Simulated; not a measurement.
# Superlattices: CdHgTe2 by DFT and G0W0

How does the period move the gap in CdHgTe2, and do the levels of theory agree on it?

Method: LDA, HSE06 and G0W0, plane waves, PAW.

The structure was built from a prototype and need not be the compound's stable phase.

In doubt: masses and optical values from hybrid runs of this build are listed as unsure, which bears on the screening that GW takes from such a start.

## 1. Set-up

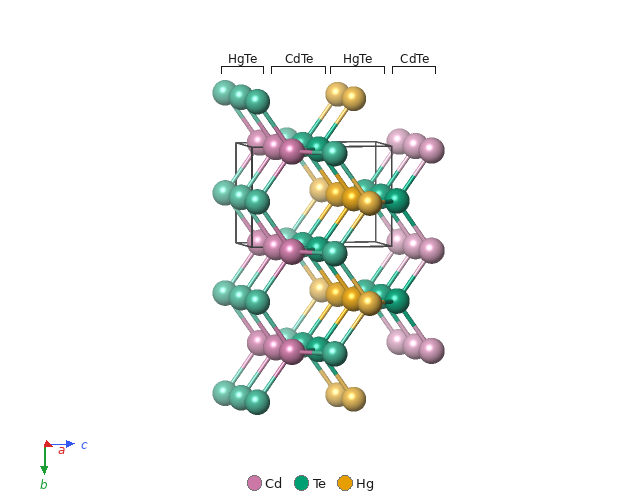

Start, viewed from the side, with the c axis across the page; cadmium pink, tellurium teal, mercury orange. 2×2×1 cells are drawn. Some periodic images of atoms are drawn too.

The structure was relaxed with LDA. The runs that relaxed it are not among those shown. Spin-orbit coupling is left out unless a step names it. The default PAW set here is soft_2. Its files were made with PBE.

## 2. CdHgTe2, (CdTe)1(HgTe)1 along [001]: LDA

Levels along a band path, at the cheap level, show where the edges lie and whether the meshes to come will hold them.

This step: DFT, LDA, plane waves, PAW.

Input file input.yaml:

```yaml
crystal:
  lattice:
    - [4.545619575, 0.0, 0.0]
    - [0.0, 4.5460241666, 0.0]
    - [0.0, 0.0, 6.4133780486]
  atoms:
    - { symbol: Cd, position: [0.0, 0.0, 0.1246174723] }
    - { symbol: Te, position: [0.5, 0.0, 0.3731178734] }
    - { symbol: Hg, position: [0.5, 0.5, 0.6246131719] }
    - { symbol: Te, position: [0.0, 0.5, 0.8761716196] }
kpoints:
  mp_grid: { grid: [6, 6, 4] }
  band_path:
    path:
      - [[0.0, 0.0, 0.0], [0.5, 0.0, 0.0], [0.5, 0.5, 0.0], [0.0, 0.5, 0.0], [0.0, 0.0, 0.0], [0.0, 0.0, 0.5], [0.5, 0.0, 0.5], [0.5, 0.5, 0.5], [0.0, 0.5, 0.5], [0.0, 0.0, 0.5]]
      - [[0.5, 0.0, 0.0], [0.5, 0.0, 0.5]]
      - [[0.0, 0.5, 0.0], [0.0, 0.5, 0.5]]
      - [[0.5, 0.5, 0.0], [0.5, 0.5, 0.5]]
    npoints: 10
hamiltonian:
  xc: lda
scf:
  occupations: { method: fermi_dirac, width: 0.02 }
  n_extra_bands: 5
output:
  eigenvalues: true
  write_density: true
  write_potential: true
  elf: true
  volumetric_format: npy
```

Run with:

```bash
> dft run input.yaml --threads 3 --pin off --max-ram 92160MiB --backend cuda --events-out ev --progress --plain --runs-dir out --devices 1 --max-vram 13GiB
```

Numbers of over 12 decimals in the logs are rounded to 6 here.

What it wrote:

```text
scf.n_extra_bands = 5 over 36 filled bands (N_el = 72.0): the run solves 41 bands
GPUs: using 1 of 1 available (devices: 1).
Engine: dft, x86_64-unknown-linux-gnu
Pseudopotentials: kind: paw
Pseudopotential: Cd, paw, valence charge 20, recommended cutoff 420 eV (normal), Cd.paw
Pseudopotential: Te, paw, valence charge 16, recommended cutoff 420 eV (normal), Te.paw
Pseudopotential: Hg, paw, valence charge 20, recommended cutoff 420 eV (normal), Hg.paw
Functional definition: SPW92
  exchange = slater_x
  correlation = pw_c
device memory: the entry about to start is reckoned to put 3.6 GiB on a device that reports 29.2 GiB free (of which the cap on the GPU budget leaves the run 13.0 GiB)
GPU FFT provider: cuFFT
GPU libraries: cuBLAS 13.8.2, cuFFT 12.4.0, cuSOLVER 12.3.4
Crystal: 4 atoms, lattice volume = 132.529 Å³
Basis set: ecut = 420 eV, 2589 PW (Γ)
Bands: 41, of which v1, the nominal top of the filled ones, is band 36 counted from 1 (35 counted from 0)
Symmetry: 4 space group operations
Space group: Pmm2 (ITA 25), of the structure as read, at distance tolerance 5.1e-5 Å
k-points: 48 of 144 (time reversal used)
Non-local potential: Cd, projectors of the file, l = 0: 3, l = 1: 2, l = 2: 2, l = 3: 1
Non-local potential: Te, projectors of the file, l = 0: 2, l = 1: 2, l = 2: 2, l = 3: 2
Non-local potential: Hg, projectors of the file, l = 0: 3, l = 1: 2, l = 2: 2, l = 3: 1
PAW form: soft (Blöchl's): semilocal exchange-correlation on the pseudo side does not see the compensation charge
PAW frozen core: Cd, regenerated for the run's functional, and the local potential with it (the file was generated under x = pbe(κ = 0.804, μ = 0.219515), c = pbe(β = 0.066725))
PAW frozen core: Te, regenerated for the run's functional, and the local potential with it (the file was generated under x = pbe(κ = 0.804, μ = 0.219515), c = pbe(β = 0.066725))
PAW frozen core: Hg, regenerated for the run's functional, and the local potential with it (the file was generated under x = pbe(κ = 0.804, μ = 0.219515), c = pbe(β = 0.066725))
PAW one-centre angular grid: Cd, 590 points (default); XC on 64 Gauss nodes
PAW one-centre angular grid: Te, 590 points (default); XC on 64 Gauss nodes
PAW one-centre angular grid: Hg, 590 points (default); XC on 64 Gauss nodes
Initial density: superposition of atomic densities (neutral atoms: chi_scale 0, normalization atom), corrected by the library's trained network
Initial wavefunctions: pseudopotential atomic-orbital guess
GPU buffer pool allocated for 46080 grid points (all kernels)
GPU transforms: local potential and band sums: pruned to the plane-wave sphere, on 32×32×45
Functional: x = slater, c = lda
SCF iter   1: F=—  HF=-35295.683598 eV  |F-HF|=—  |Δ(HF+E_count)|=         —  Δρ=5.60e-3  dr2=2.88e-2  ethr=1.77e-3  ⟨swp⟩=7.8  Hψ=7798  notcnv=0
preconditioner: auto → Resta (q_TF=auto, 2.464 Å⁻¹)  ε∞=4.8  [insulator: Δε(μ)=0.701 eV  Ē_g=9.957 eV  σ=0.020 eV  W_gap=0.63  n_scr=36 (ndim 8)  ℏωp=19.4 eV  f_vac=0.181  D(μ)=0.46/eV (n_scr^D=0)  ε∞_Penn≈4.8]
SCF iter   2: F=—  HF=-35295.675143 eV  |F-HF|=—  |Δ(HF+E_count)|=   8.46e-3  Δρ=2.53e-3  dr2=6.49e-3  ethr=4.00e-5  ⟨swp⟩=2.3  Hψ=3452  notcnv=0  defer=24
SCF iter   3: F=—  HF=-35295.674723 eV  |F-HF|=—  |Δ(HF+E_count)|=   4.19e-4  Δρ=6.72e-4  dr2=6.35e-4  ethr=9.01e-6  ⟨swp⟩=2.7  Hψ=3317  notcnv=0  defer=24
SCF iter   4: F=—  HF=-35295.674664 eV  |F-HF|=—  |Δ(HF+E_count)|=   5.93e-5  Δρ=1.90e-4  dr2=7.78e-5  ethr=8.82e-7  ⟨swp⟩=2.1  Hψ=3307  notcnv=0  defer=24
SCF iter   5: F=—  HF=-35295.675598 eV  |F-HF|=—  |Δ(HF+E_count)|=   9.34e-4  Δρ=7.27e-5  dr2=1.02e-5  ethr=1.08e-7  ⟨swp⟩=2.0  Hψ=2781  notcnv=0  defer=24
SCF iter   6: F=—  HF=-35295.675603 eV  |F-HF|=—  |Δ(HF+E_count)|=   4.98e-6  Δρ=1.98e-5  dr2=5.12e-7  ethr=1.42e-8  ⟨swp⟩=2.0  Hψ=2755  notcnv=0  defer=24
SCF iter   7: F=-35295.675603 eV  HF=-35295.675603 eV  |F-HF|=1.61e-8  |Δ(HF+E_count)|=   1.36e-7  Δρ=6.14e-6  dr2=5.09e-8  ethr=1.39e-10  ⟨swp⟩=6.2  Hψ=5867  notcnv=0
SCF 1 converged in 7 iterations: F = -35295.675603 eV  dr2 = 5.09e-8
[...]
device memory: the entry about to start is reckoned to put 2.1 GiB on a device that reports 25.4 GiB free (of which the cap on the GPU budget leaves the run 13.0 GiB)
NSCF: frozen V_eff on 124 k-points
SCF converged after 7 iterations
Free energy (F): -35295.675603 eV
Harris-Foulkes:  -35295.675603 eV  (|F-HF|=1.61e-8)
Internal energy: -35295.675054 eV  (E = F + TS)
E sigma→0 (E₀):  -35295.675329 eV
Entropy (-TS):   -0.000549 eV (-0.137 meV/atom)
Fermi energy:    8.126463 eV
--- Per-component energies (eV) ---
  E_band       = -1563.917262
  E_kinetic    = 1473.631471
  E_local      = -10149.959202  (includes V_loc(G=0)·N_el)
  E_nonlocal   = -488.417386
  E_hartree    = 5024.017519
  E_xc         = -642.301900
  E_vxc        = -693.353404  (∫ρ·V_xc dr)
  E_paw        = -22622.705137  (= ΣΔE_a)
  E_vpaw       = -1753.850475  (= ΣTr[D̂ρ^β])
  E_aug_tail   = 0.000479  (compensation charges beyond the density's cutoff)
  E_ewald      = -7892.640883
  E_core_change = 2.699984  (= ΣΔE_core)
  E_smearing   = -0.000549  (= −TS)
  E_closure    = -0.000000  (closes the sum)
  Σ components = -35295.675603   (vs F -35295.675603, Δ=0.00e0)
--- Band table (eV; the first three rows and the last of 48) ---
  k-point 0: bands = [... 32 lower, 5.9270, 7.9583, 8.1028, 8.1159, 8.1164, 10.3228, 10.4692, 12.4538, ... 1 higher]
  k-point 1: bands = [... 32 lower, 6.1701, 6.5065, 7.6769, 7.6775, 9.5191, 10.3717, 10.7895, 11.7449, ... 1 higher]
  k-point 2: bands = [... 32 lower, 6.7086, 6.7093, 6.9725, 6.9732, 10.1892, 10.7731, 11.0528, 11.1216, ... 1 higher]
  k-point 47: bands = [... 32 lower, 5.4954, 5.5445, 5.5446, 5.6206, 11.4500, 12.1557, 12.6429, 12.6432, ... 1 higher]
```

Run time: 10 s. Hardware: 1 × NVIDIA H100 80GB HBM3 (shared by 6 runs) with 3 threads of AMD EPYC 7R13 (Zen 3), shared host; peak memory 1 GiB; 11 s of CPU time.

Numbers from this step:

```yaml
filled_bands: 36
gap: 5.02e-4 eV
valence_top_at: Γ
conduction_bottom_at: Γ
least_direct_gap: 5.02e-4 eV
```

At this level the bands touch or overlap.

Electronic bands along the path, in eV, zero at the top of the highest nominally filled band:

```tsv
point	band 33	band 34	band 35	band 36	band 37	band 38	band 39	band 40
Γ	-2.19	-0.16	-0.01	0.00	0.00	2.21	2.35	4.34
X	-2.49	-2.39	-1.05	-0.88	2.28	2.82	4.84	4.90
S	-2.22	-2.17	-2.17	-2.12	1.77	2.34	2.34	2.60
Y	-2.49	-2.39	-1.05	-0.88	2.28	2.82	4.84	4.90
Γ	-2.19	-0.16	-0.01	0.00	0.00	2.21	2.35	4.34
Z	-1.41	-1.41	-1.14	-1.14	2.07	2.66	2.94	3.01
U	-1.04	-0.98	-0.86	-0.83	0.73	1.51	4.95	5.02
R	-2.62	-2.57	-2.57	-2.50	3.33	4.04	4.53	4.53
T	-1.04	-0.98	-0.86	-0.83	0.73	1.51	4.95	5.02
Z	-1.41	-1.41	-1.14	-1.14	2.07	2.66	2.94	3.01
jump to X	-2.49	-2.39	-1.05	-0.88	2.28	2.82	4.84	4.90
U	-1.04	-0.98	-0.86	-0.83	0.73	1.51	4.95	5.02
jump to Y	-2.49	-2.39	-1.05	-0.88	2.28	2.82	4.84	4.90
T	-1.04	-0.98	-0.86	-0.83	0.73	1.51	4.95	5.02
jump to S	-2.22	-2.17	-2.17	-2.12	1.77	2.34	2.34	2.60
R	-2.62	-2.57	-2.57	-2.50	3.33	4.04	4.53	4.53
```

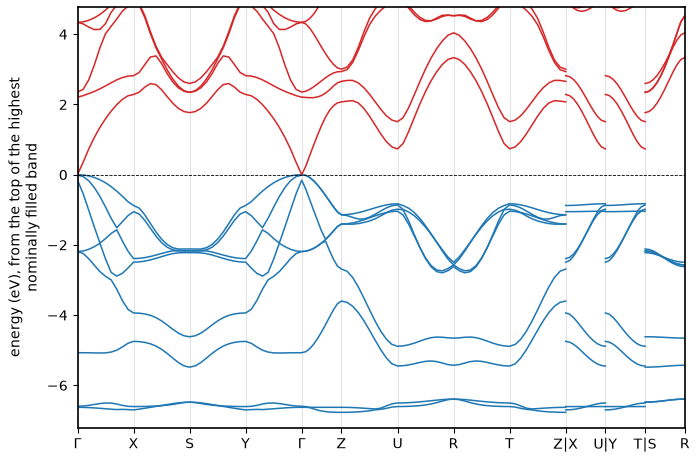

Electronic bands along the path; lines of filled and empty bands in two colours.

## 3. CdHgTe2, (CdTe)1(HgTe)1 along [001]: G0W0

G0W0 replaces the xc potential by the self-energy, built once from these orbitals. Only a window of levels is corrected, while the sums run over the empty bands that the input names.

This step: G0W0 on HSE06, plane waves, PAW.

Input file input.yaml:

```yaml
crystal:
  lattice:
    - [4.545619575, 0.0, 0.0]
    - [0.0, 4.5460241666, 0.0]
    - [0.0, 0.0, 6.4133780486]
  atoms:
    - { symbol: Cd, position: [0.0, 0.0, 0.1246174723] }
    - { symbol: Te, position: [0.5, 0.0, 0.3731178734] }
    - { symbol: Hg, position: [0.5, 0.5, 0.6246131719] }
    - { symbol: Te, position: [0.0, 0.5, 0.8761716196] }
kpoints:
  mp_grid: { grid: [4, 4, 4] }
hamiltonian:
  xc: hse06
scf:
  occupations: { method: fixed }
gw:
  n_empty_bands: 199
  ecut_chi: 76
  qp_bands: [v2, c2]
  qp_kpoints: band_edges
  screening: { model: contour_deformation }
```

What it wrote:

```text
GPUs: using 1 of 1 available (devices: 1).
[...]
davidson cushion auto → on  (no smearing: the cushion is to keep the highest requested band from converging to the state above it; pin scf.eigensolver.cushion to override)
[...]
GPU FFT provider: cuFFT
GPU libraries: cuBLAS 13.8.2, cuFFT 12.4.0, cuSOLVER 12.3.4
Crystal: 4 atoms, lattice volume = 132.529 Å³
Basis set: ecut = 420 eV, 2589 PW (Γ)
Bands: 44, of which v1, the nominal top of the filled ones, is band 36 counted from 1 (35 counted from 0)
Symmetry: 4 space group operations
[...]
k-points: 27 of 64 (time reversal used)
[...]
GPU buffer pool allocated for 46080 grid points (all kernels)
[...]
SCF iter   1: F=—  HF=-36028.847746 eV  |F-HF|=—  |Δ(HF+E_count)|=         —  Δρ=1.82e-3  dr2=4.90e-3  ethr=1.77e-3  ⟨swp⟩=8.6  Hψ=5342  notcnv=0
[...]
SCF iter   6: F=-36028.847502 eV  HF=-36028.847501 eV  |F-HF|=5.43e-7  |Δ(HF+E_count)|=   3.84e-6  Δρ=1.04e-5  dr2=9.73e-8  ethr=1.30e-10  ⟨swp⟩=3.2  Hψ=6183  notcnv=0
SCF 1 converged in 6 iterations: F = -36028.847502 eV  dr2 = 9.73e-8
[...]
GPU FFT provider: cuFFT
GPU libraries: cuBLAS 13.8.2, cuFFT 12.4.0, cuSOLVER 12.3.4
[...]
GPU buffer pool allocated for 46080 grid points (all kernels)
[...]
Exchange kernel: α = 0.2500, screened, ω = 0.2079 Å⁻¹, Wigner–Seitz truncation, v(0) = 1044.1344 eV·Å³, q-mesh 4×4×4, nearest image of the exchange supercell L = 18.18 Å, pair-density grid 24×24×30, without the augmentation charges, whose exchange is taken in its separable form by FFT convolution over the k-point mesh (sized by the pseudopotential files, 32×32×45 at the most), smooth part of the exact exchange by density-matrix convolution in up to 6.53 GiB of GPU memory as planned if the GPU has room (build and FFT work areas not counted)
Frozen-core exchange: fock
[...]
SCF 2 stopped early in 6 iterations: F = -36045.073945 eV  dr2 = 1.46e-5
[...]
hybrid outer 1: dexx = +1.864e-2 eV, tail = 1.78e-4 eV
GPU FFT provider: cuFFT
GPU libraries: cuBLAS 13.8.2, cuFFT 12.4.0, cuSOLVER 12.3.4
GPU buffer pool allocated for 46080 grid points (all kernels)
[...]
Frozen-core exchange: fock
[...]
SCF 3 converged in 3 iterations: F = -36045.074264 eV  dr2 = 3.49e-8
hybrid outer 2: dexx = +1.355e-6 eV, tail = 1.43e-7 eV, Δε = 5.85e-3 eV (about 2.59e-4 eV left of the loop's levels)
[...]
NSCF: frozen V_eff on 27 k-points
Exchange-term sweep: 0 of 27 (spin, k) points
Exchange-term sweep: 2 of 27 (spin, k) points
Exchange-term sweep: 3 of 27 (spin, k) points
[...]
Free energy (F): -36045.074264 eV
Frozen-core exchange: fock
[...]
Internal energy: -36045.074264 eV  (E = F + TS)
E sigma→0 (E₀):  -36045.074264 eV
Fermi energy:    7.984481 eV
[...]
--- Band table (eV; the first three rows and the last of 27) ---
  k-point 0: bands = [... 32 lower, 5.6422, 7.9833, 7.9839, 7.9845, 8.8518, 11.0526, 11.1404, 13.1864]
  k-point 1: bands = [... 32 lower, 5.9029, 6.5637, 7.5242, 7.5248, 10.1898, 11.1035, 11.5298, 12.4873]
  k-point 2: bands = [... 32 lower, 6.4730, 6.4738, 6.7817, 6.7825, 10.9049, 11.5745, 11.8300, 11.8891]
  k-point 26: bands = [... 32 lower, 5.1912, 5.2808, 5.2809, 5.2928, 12.3038, 13.0989, 13.3634, 13.3636]
  guard bands above this table: 4 of the run's 44 bands. The solve was not asked for them (output.publish_guard_bands: true or output.eigenvalues: true publishes all)
--- G₀W₀: contour deformation, 7 samples at zero and on the imaginary axis and 2 off it, 64 q-points, 199 empty bands' worth ---
  eigenvalues of the whole cell's RPA ε∞ on this k-mesh (on a slab, of 1 + 4πα/V) = 13.9047, 15.1935, 15.2006; static W/v taken at q = 0 is 0.066896
  bands read: the sum over 235 bands ends inside a degenerate multiplet in 1 slot, whose members it reads at an even weight; the widest, k=25: bands 235 to 236 (counted from 1) at 1/2 each
  gw.qp_kpoints: band_edges: 10 of 27 stored k-points solved, in 1 pass; an edge of the gap read off the rows below is read off those points alone
    valence top: of the k-points left out ik 7 came nearest to being solved in a further pass, in band 36 (counted from 1, as in the quasiparticle table): it holds the edge there only if its correction is more favourable than any solved in that band by at least 0.897 eV; those differ by 0.088 eV
    conduction bottom: of the k-points left out ik 19 came nearest to being solved in a further pass, in band 37 (counted from 1, as in the quasiparticle table): it holds the edge there only if its correction is more favourable than any solved in that band by at least 1.531 eV; those differ by 0.097 eV
    ik  band        ε_KS         Σx   Σc(E_QP)       V_xc       Z   E_QP_lin       E_QP  E_QP is
     0    35      7.9839   -18.3464     1.4609   -16.9484  0.7654     8.0466     8.0468  root
     0    36      7.9845   -18.3460     1.4609   -16.9480  0.7654     8.0472     8.0474  root
     0    37      8.8518   -10.5224    -3.2588   -13.9554  0.7855     9.0273     9.0260  root
     0    38     11.0526    -8.3263    -3.5308   -11.9262  0.7763    11.1219    11.1217  root
     1    35      7.5242   -17.7466     1.5451   -16.2313  0.7618     7.5539     7.5539  root
     1    36      7.5248   -17.7464     1.5451   -16.2311  0.7618     7.5546     7.5546  root
     1    37     10.1898   -11.2091    -3.1322   -14.5490  0.7742    10.3994    10.3975  root
     1    38     11.1035    -7.6620    -3.5074   -11.1927  0.7795    11.1268    11.1268  root
[...]
24    35      5.6700   -15.9135     1.9572   -13.9182  0.7397     5.6318     5.6319  root
    24    36      5.7422   -16.0457     1.9131   -14.1080  0.7405     5.7175     5.7175  root
    24    37     10.5306    -9.1290    -3.2912   -12.5329  0.7771    10.6437    10.6432  root
    24    38     11.1260    -6.3769    -3.3617    -9.6387  0.7873    11.0265    11.0261  root
```

The job ended after 73 s (1 × NVIDIA H100 80GB HBM3 (shared by 6 runs) with 3 threads; peak memory 2.2 GiB).

This step gave:

```yaml
bands_summed: 235
rpa_eps_infinity_on_this_mesh_eigenvalues: 13.90, 15.19, 15.20
plane_waves_in_the_screening_matrix: 205
q_points_in_the_mesh: 64
g0w0_gap_on_the_mesh: 0.9787 eV
k_of_the_valence_top: 0, 0, 0
k_of_the_conduction_bottom: 0, 0, 0
starting_gap_on_the_mesh: 0.8673 eV
z_at_the_valence_top: 0.7654
z_at_the_conduction_bottom: 0.7855
least_direct_g0w0_gap_on_the_computed_points: 0.9787 eV
```

The gap on the mesh goes from 0.87 eV to 0.98 eV, a correction of +0.11 eV. Between the two edge states, bare exchange in place of the xc potential would open the gap by 4.83 eV, and correlation takes back 4.72 eV.

## 4. CdHgTe2, (CdTe)1(HgTe)1 along [001]: HSE06

The screened hybrid is the usual rung above semilocal functionals: a quarter of exact exchange, cut off beyond a few ångström.

This step: DFT, HSE06, plane waves, PAW.

input.yaml, the sections that differ from step 3:

```yaml
scf:
  occupations: { method: fermi_dirac, width: 0.03 }
  n_extra_bands: 5
output:
  eigenvalues: true
# crystal, kpoints, hamiltonian: as in step 3
# gw: removed
```

What it wrote:

```text
[...]
GPUs: using 1 of 1 available (devices: 1).
[...]
GPU FFT provider: cuFFT
GPU libraries: cuBLAS 13.8.2, cuFFT 12.4.0, cuSOLVER 12.3.4
Crystal: 4 atoms, lattice volume = 132.529 Å³
Basis set: ecut = 420 eV, 2589 PW (Γ)
Bands: 41, of which v1, the nominal top of the filled ones, is band 36 counted from 1 (35 counted from 0)
Symmetry: 4 space group operations
[...]
k-points: 27 of 64 (time reversal used)
[...]
GPU buffer pool allocated for 46080 grid points (all kernels)
[...]
SCF iter   1: F=—  HF=-36028.848700 eV  |F-HF|=—  |Δ(HF+E_count)|=         —  Δρ=1.85e-3  dr2=5.23e-3  ethr=1.77e-3  ⟨swp⟩=7.9  Hψ=4491  notcnv=0
[...]
SCF iter   9: F=-36028.848442 eV  HF=-36028.848442 eV  |F-HF|=1.53e-10  |Δ(HF+E_count)|=   2.84e-9  Δρ=3.01e-7  dr2=1.02e-10  ethr=2.61e-12  ⟨swp⟩=4.2  Hψ=2790  notcnv=0  defer=2
SCF 1 converged in 9 iterations: F = -36028.848442 eV  dr2 = 1.02e-10
[...]
hybrid outer 1: dexx = +2.099e-2 eV, tail = 1.76e-4 eV
GPU FFT provider: cuFFT
GPU libraries: cuBLAS 13.8.2, cuFFT 12.4.0, cuSOLVER 12.3.4
GPU buffer pool allocated for 46080 grid points (all kernels)
[...]
Frozen-core exchange: fock
[...]
SCF 3 converged in 3 iterations: F = -36045.074264 eV  dr2 = 4.51e-8
[...]
Free energy (F): -36045.074264 eV
Frozen-core exchange: fock
[...]
Internal energy: -36045.074264 eV  (E = F + TS)
E sigma→0 (E₀):  -36045.074264 eV
Entropy (-TS):   -0.000000 eV (-0.000 meV/atom)
Fermi energy:    8.434322 eV
[...]
--- Band table (eV; the first three rows and the last of 27) ---
  k-point 0: bands = [... 32 lower, 5.6421, 7.9832, 7.9839, 7.9845, 8.8518, 11.0526, 11.1404, 13.1864, ... 1 higher]
  k-point 1: bands = [... 32 lower, 5.9029, 6.5637, 7.5242, 7.5248, 10.1898, 11.1035, 11.5298, 12.4873, ... 1 higher]
  k-point 2: bands = [... 32 lower, 6.4730, 6.4737, 6.7817, 6.7824, 10.9049, 11.5745, 11.8300, 11.8891, ... 1 higher]
  k-point 26: bands = [... 32 lower, 5.1912, 5.2807, 5.2809, 5.2928, 12.3037, 13.0989, 13.3634, 13.3636, ... 1 higher]
```

It took 21 s on 1 × NVIDIA H100 80GB HBM3 (shared by 6 runs) with 3 threads; peak memory 1.6 GiB; 21 s of CPU time.

This step gave:

| Item | Value |
| --- | --- |
| gap | 0.8673 eV |
| valence top at | k = Γ |
| conduction bottom at | k = Γ |
| least direct gap | 0.8673 eV |
| exact-exchange fraction | 0.25 |

The gap stands +0.87 eV against LDA.

(Part 1 of 3 ends here.)

[Paths, hosts, dates, memory and timing lines, banners, echoed tables and standing remarks are left out of the program output.]

[Logs are printed without paths, hosts, clocks, repeated set-up lines and the standing remarks that a program may print on its own settings, such as how far it seeks lower states.]

[Runs of the session that timed out or met a known fault of the program may be left out.]

[Cells called generated may have been cut or substituted from an entry of the Crystallography Open Database or the Materials Project.]

[Hosts, paths, dates, database ids (printed as entryN), source tags and the programs' standing remarks are cut or masked in the printed files.]
